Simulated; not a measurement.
**C2H9BO2Si (SMILES CC([SiH3])B(O)O): density, localisation and related maps**

Input file:

```
crystal:
  periodic: [false, false, false]
  atoms:
    - { symbol: C, position_ang: [-0.732, -0.949, -1.2026] }
    - { symbol: C, position_ang: [-0.1634, -0.6139, 0.1521] }
    - { symbol: Si, position_ang: [1.6524, -0.3146, -0.0377] }
    - { symbol: B, position_ang: [-0.7621, 0.6679, 0.8573] }
    - { symbol: O, position_ang: [-0.4724, 0.9946, 2.2168] }
    - { symbol: O, position_ang: [-1.8539, 1.4617, 0.1662] }
    - { symbol: H, position_ang: [-0.6108, -0.0455, -1.9052] }
    - { symbol: H, position_ang: [-0.2724, -1.7899, -1.6669] }
    - { symbol: H, position_ang: [-1.8644, -1.0869, -1.0652] }
    - { symbol: H, position_ang: [-0.3067, -1.4936, 0.8318] }
    - { symbol: H, position_ang: [2.2706, -0.0994, 1.3243] }
    - { symbol: H, position_ang: [2.3295, -1.4825, -0.6331] }
    - { symbol: H, position_ang: [1.8666, 0.8944, -0.8808] }
    - { symbol: H, position_ang: [0.2436, 1.6615, 2.1622] }
    - { symbol: H, position_ang: [-1.3464, 2.1444, -0.2899] }
basis:
  gaussian: { orbitals: def2-SVP }
hamiltonian:
  xc: revpbe
  dispersion: d4
relax:
  f_tol: 0.015
  max_steps: 40
output:
  orbitals: {}
```

Command:

```sh
dft run input.yaml --threads 2 --pin off --max-ram 3072MiB --backend cpu --events-out ev --progress --plain --runs-dir out
```

The fields are those of the relaxed geometry.

The calculation used RKS revPBE-D4/def2-SVP.

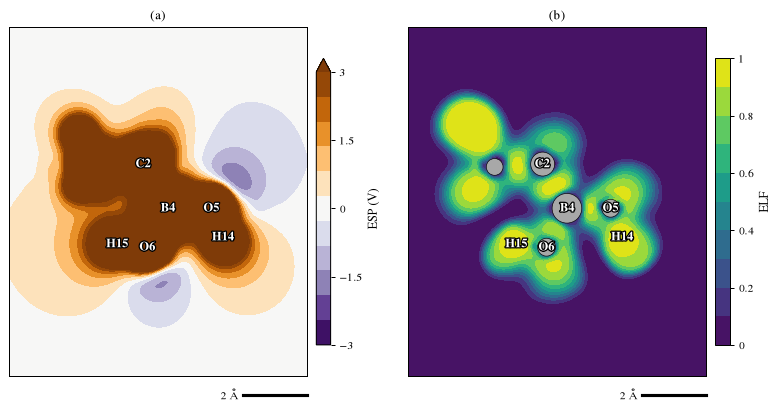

Figure 1. (a) molecular electrostatic potential; (b) ELF on the plane of atoms B4, O6 and H15. Grey discs cover the atomic cores in the ELF map.

Question: What do the fields say about this system?

Answer: The section cuts through C, B, O and H sites. B–O (1.38 Å): the ELF peaks at about 0.95 between the atoms, as expected for a shared but strongly polarised pair. C–B (1.59 Å): the ELF peaks at about 0.95 between the atoms; localised, covalent bonding. O–H (0.97 Å): the ELF climbs to about 1 towards the hydrogen, as it does in any bond to H (an ordinary covalent bond to hydrogen). The ELF also peaks beside O6 and O5, away from the bonds: lone-pair regions. In this plane, outside the dense part of the molecule, the potential is most negative (−1.8 V) near O5.

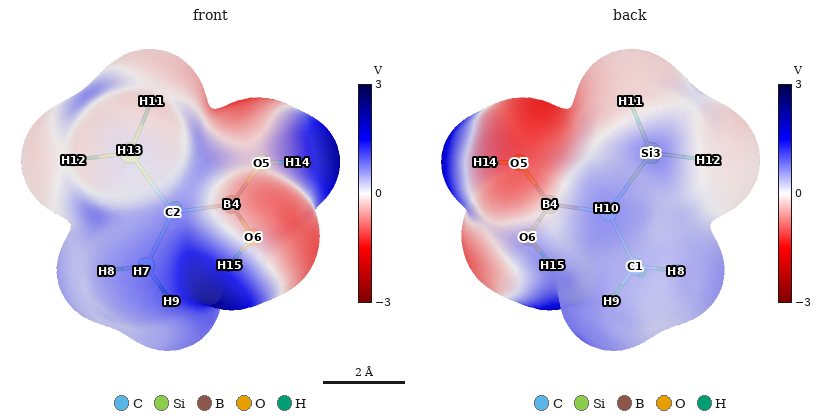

Figure 2. The molecular electrostatic potential painted on the density surface at 0.002 e/bohr³, seen from the front and from behind; red is negative and blue positive.

Question: Which sites attract a positive test charge, and which a negative one?

Answer: A positive charge is drawn to the negative regions and a negative charge to the positive ones. The most negative region (about −1.4 V) lies over O5, the most positive (about +2.3 V) over H15. O5 is a likely acceptor of a hydrogen bond.

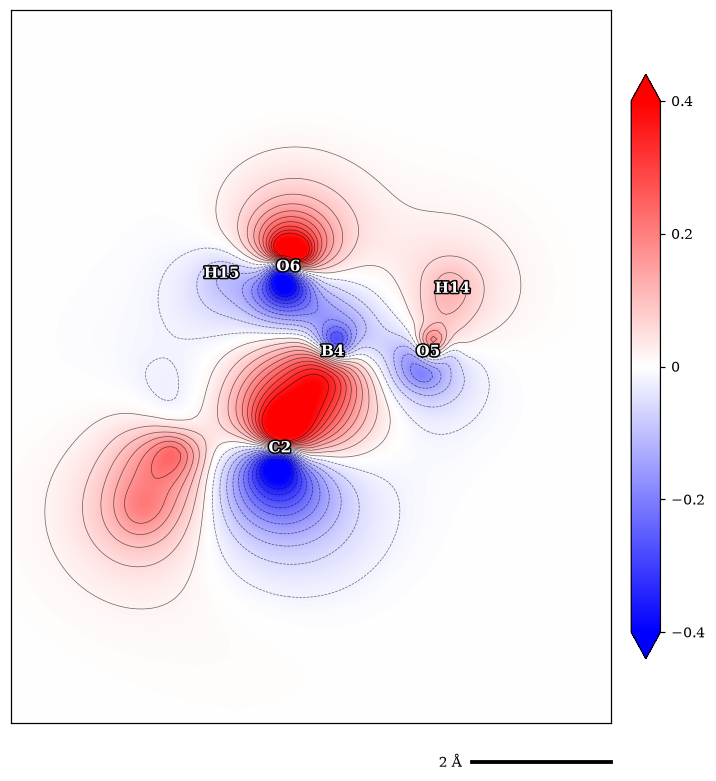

Figure 3. The HOMO on the plane of atoms O5, B4 and O6 (values in Å⁻³ᐟ²; the overall sign is arbitrary).

Question: What is the character of this orbital?

Answer: By Hirshfeld shares it lies mainly on C2 (about 30 %), Si3 (about 20 %), B4 (about 10 %), O6 (about 10 %), O5 (about 5 %) and C1 (about 5 %). Its energy is −6.80 eV.

Timing: the revPBE-D4/def2-SVP relaxation behind this (15 atoms in its input) took 59 s (wall time) on 2 threads of Arm Neoverse V2, with a peak memory of 0.18 GiB. The host was shared, so the time is rough. The program was a development build.
